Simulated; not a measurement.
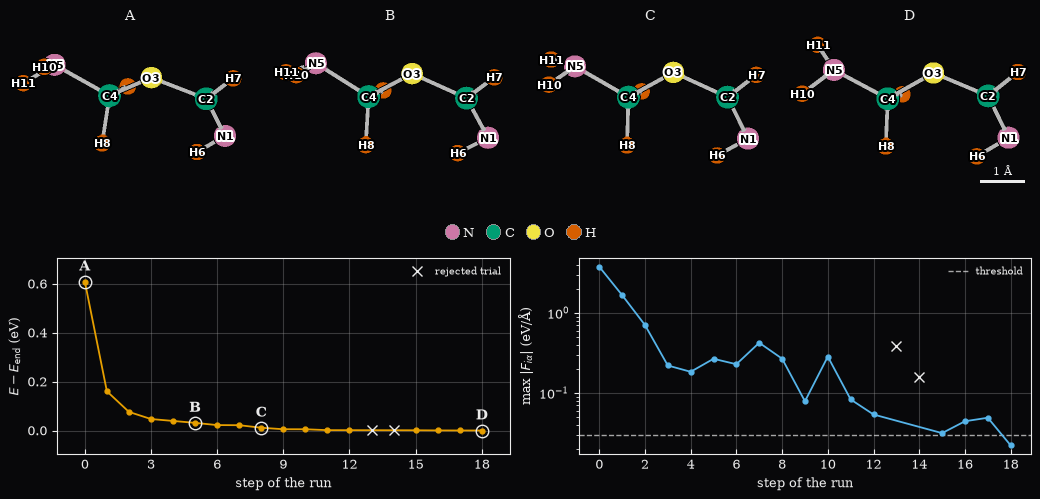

Frames of a relaxation of C₂H₆N₂O (coarse preliminary run), marked on the history of the run. The picture is a ball-and-stick view, seen from a free direction.

The start comes from a force field.

Computed with RKS PBE-D4/def2-SVP.

Input file:
```yaml
crystal:
  periodic: [false, false, false]
  atoms:
    - {symbol: N, position_ang: [-0.674600, 2.113400, 0.275600]}
    - {symbol: C, position_ang: [0.343600, 1.582200, 0.676600]}
    - {symbol: O, position_ang: [0.656200, 0.293900, 0.498400]}
    - {symbol: C, position_ang: [-0.127100, -0.579500, -0.166900]}
    - {symbol: N, position_ang: [0.363800, -1.931800, -0.178100]}
    - {symbol: H, position_ang: [-1.347900, 1.537900, -0.227900]}
    - {symbol: H, position_ang: [1.158600, 2.126500, 1.233800]}
    - {symbol: H, position_ang: [-0.292700, -0.233800, -1.203200]}
    - {symbol: H, position_ang: [-1.166000, -0.590400, 0.388400]}
    - {symbol: H, position_ang: [1.317100, -1.862600, -0.488800]}
    - {symbol: H, position_ang: [-0.165700, -2.512800, -0.787300]}
basis:
  gaussian: {orbitals: def2-SVP}
hamiltonian: {xc: pbe, dispersion: d4}
relax: {f_tol: 0.03, max_steps: 200}
```

Launched with:
```bash
dft run in.yaml --threads 4 --pin off --events-out ev --progress --plain --max-ram 10444MiB
```

Question: What happens along the run?

Answer: Over 16 accepted moves (18 points after the start) the energy falls by 0.609 eV. Largest force component: 3.8 eV/Å at the start, 0.022 eV/Å at the end. The line search rejected the trial steps at points 13, 14 of the run, counted from 0. H11 moves most after the best rigid fit: 0.93 Å. By element the largest moves are H 0.93 Å, N 0.22 Å, O 0.12 Å, C 0.10 Å. Among the contacts that change: O3–C4 1.349 → 1.458 Å, C4–H9 1.178 → 1.115 Å, N1–C2 1.216 → 1.280 Å, C4–N5 1.439 → 1.411 Å. Among the angles between lasting bonds that change: C4–N5–H10 105.1° → 116.6°, N1–C2–O3 124.9° → 131.3°, C2–O3–C4 123.6° → 117.4°. Among other motions, groups turn about C4–N5 by about 70°. The run took 13 s on 4 threads of Intel Xeon Platinum 8488C (shared host). From step 0 to 5: H11 moves most (0.28 Å), energy −0.578 eV. From step 5 to 8: H11 moves most (0.31 Å), energy −0.020 eV. From step 8 to 18: H11 moves most (0.37 Å), energy −0.011 eV.
